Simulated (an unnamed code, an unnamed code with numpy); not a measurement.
# AlN: Seebeck coefficient, 600 K against p-type doping, fitted and tested on a withheld row

The structure was built from a prototype and need not be the compound's stable phase.

System: AlN, 1 Al and 1 N in the cell, space group F-43m. Cell as run: a = 3.090, b = 3.090, c = 3.090 Å, angles 60.0, 60.0, 60.0°, 2 atoms. From the study “Band extrema and thermoelectric coefficients of AlN”.

Method: DFT r2SCAN, scalar-relativistic, plane waves, PAW; PAW set soft_1 (unnamed code). Settings shared by all rows: cutoff 600 eV. Semilocal functionals usually give gaps that are too small, and light masses that are too light along with them. Without spin–orbit coupling the valence top is threefold; the coupling would split off one band and change the heavy-hole masses.

Boltzmann transport in rigid bands with a constant relaxation time, without phonon drag. Mean of the diagonal.

The table, with one value held back:

| p-type doping (cm⁻³) | Seebeck coefficient, 600 K (μV/K) |
| --- | --- |
| 1.000e17 | 1010.3 |
| 1.000e18 | 811.9 |
| 3.000e18 | 717.2 |
| 1.000e19 | 613.5 |
| 3.000e19 | 519.0 |
| 1.000e20 | ? |
| 3.000e20 | 322.4 |
| 1.000e21 | 223.2 |

What Seebeck coefficient, 600 K should the row at p-type doping = 1.000e20 cm⁻³ hold? Fit a suitable law to the other rows.

**Law.** For a non-degenerate semiconductor the Seebeck coefficient moves by (k/e) ln 10 = 198 μV/K for each decade of carriers, a straight line in log10 n. Only rows with |S| over 200 μV/K (a picked bound, near the onset of degeneracy) and past any maximum of |S| are used. In symbols, S = c0 + c1 log10 n, with Seebeck coefficient, 600 K in μV/K.

**Fit.** Least squares on 7 rows: the means are 19.0616 for log10 n and 602.5 for the value; the sums about the means are Sxx = 11.656 and Sxy = -2297.13. So c1 = Sxy/Sxx = -197.076 and c0 = 602.5 − c1 × 19.0616 = 4359.07.

| p-type doping (cm⁻³) | log10 n | computed | fit | computed − fit |
| --- | --- | --- | --- | --- |
| 1.000e17 | 17 | 1010.3 | 1008.78 | 1.52 |
| 1.000e18 | 18 | 811.9 | 811.70 | 0.20 |
| 3.000e18 | 18.477 | 717.2 | 717.70 | -0.50 |
| 1.000e19 | 19 | 613.5 | 614.63 | -1.13 |
| 3.000e19 | 19.477 | 519.0 | 520.62 | -1.62 |
| 3.000e20 | 20.477 | 322.4 | 323.54 | -1.14 |
| 1.000e21 | 21 | 223.2 | 220.47 | 2.73 |

The slope is -197 μV/K a decade, 99 % of the non-degenerate 198.

**Prediction.** At p-type doping = 1.000e20 cm⁻³, log10 n = 20, so the law predicts 417.55 μV/K. The computed value is 415.7 μV/K, 1.85 below the prediction (0.4 % of it). The row lies between fitted rows, so this is an interpolation. The miss is 1.3 times the rms residual of the fit, 1.48.

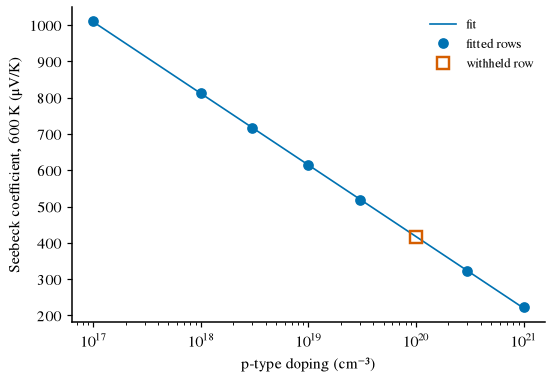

The rows, the fitted law and the withheld row.

Wall times in the study that this comes from, which may hold more runs than are used here (unnamed code, r2SCAN, AlN, 2 atoms, k-mesh 8×8×8, cutoff 600 eV), all on 4 threads of AMD EPYC (Zen 3), shared host:

| run | dense mesh | runs | wall time |
| --- | --- | --- | --- |
| SCF | – | 1 | 1.9 s |
| cell relaxation | – | 2 | 3.4 to 5.9 s each |
| SCF, dense-mesh levels and bands, from a saved state | 18×18×18 | 1 | 5.4 s |
| SCF and states at listed k-points, from a saved state | – | 1 | 3.3 s |

Each time is that of one step. Some steps read the files of earlier runs, which need not all be listed here.

[Hosts, paths, dates, database ids (printed as entryN), source tags and the programs' standing remarks are cut or masked in the printed files.]
